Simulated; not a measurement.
HfHO$_{2}$: single-point calculation

HfHO$_{2}$ (slab, 4 atoms in the cell), set up with DFT, PBE, dispersion d3bj, plane waves, PAW, PAW set soft_1.

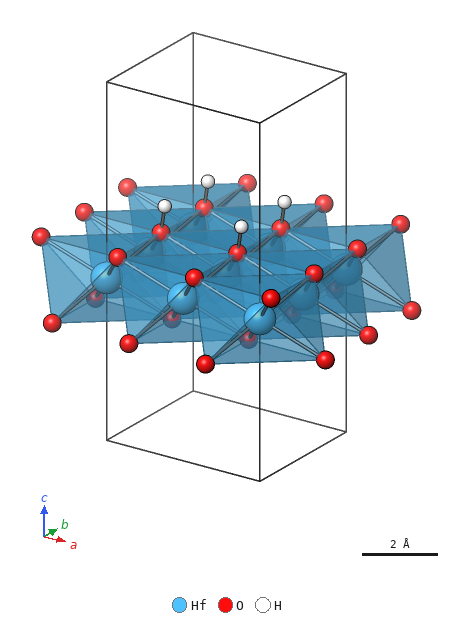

Fig. 1: The structure as given in the input (polyhedral view of the 2 × 2 repeat of the cell, with the vacuum cut short, seen slightly off an axis; polyhedra are completed across the faces of the cell). An atom can appear more than once, as a periodic image.

Input:
```yaml
crystal:
  lattice:
    - [3.2429183338, 0.0, 0.0]
    - [-1.6214591669, 2.8084496594, 0.0]
    - [0.0, 0.0, 18.9470812416]
  atoms:
    - { symbol: Hf, position: [0.0, 0.0, 0.2624964002] }
    - { symbol: O, position: [0.3333333333, 0.6666666667, 0.3138784896] }
    - { symbol: O, position: [0.6666666667, 0.3333333333, 0.2111143109] }
    - { symbol: H, position: [0.4444444444, 0.5555555556, 0.3592680664], spin: 1.0 }
basis:
  ecutwfc: 420
kpoints:
  mp_grid: { grid: [9, 9, 1] }
hamiltonian:
  xc: pbe
  pseudopotentials: { kind: paw, paw: { folder: soft_1 } }
  dispersion: d3bj
scf:
  occupations: { method: fixed }
  max_iter: 75
output:
  forces: true
  eigenvalues: true
magnetization:
  spin_polarized: true
efield:
  axis: 3
  dipole_correction: true
  ramp_width: 0.04
```

Machine: 1 thread of Arm Neoverse V2, 24 GiB of memory available, shared host.

Launched with:
```bash
dft run input.yaml --threads 1 --pin off --max-ram 3072MiB --backend cpu --events-out ev --progress --plain --runs-dir out
```

The program's output:
```
Error: inconsistent input (scf.occupations.method, magnetization): a σ = 0 step fill (method: fixed, or a smearing width below the step floor) cannot realise an odd electron count (39) without a locked total moment — the per-k integer fill puts the same N_el/2 bands in each spin channel; set magnetization.spin_polarized: true with magnetization.spin_locking.lock_magnetization: hard and an odd magnetization.initial_magnetization (the unpaired electron then fills one channel), or use a smearing method with a finite width, such as fermi_dirac
```

What the run reported:

- outcome: refused by the program

The input was spoiled on purpose: fixed occupations whatever the gap (`scf.occupations`). Fixed occupations are valid only where a gap stays open. The program refused the input: “inconsistent input (scf.occupations.method, magnetization): a σ = 0 step fill (method: fixed, or a smearing width below the step floor) cannot realise an odd electron count (39) without a locked total moment — the per-k integer fill puts the same N_el/2 bands in each spin channel …”

Time and hardware: the run behind this (4 atoms in its input) lasted 0.06 s of wall time on one thread of Arm Neoverse V2. The machine was shared, so the time is rough. The program was a development build.
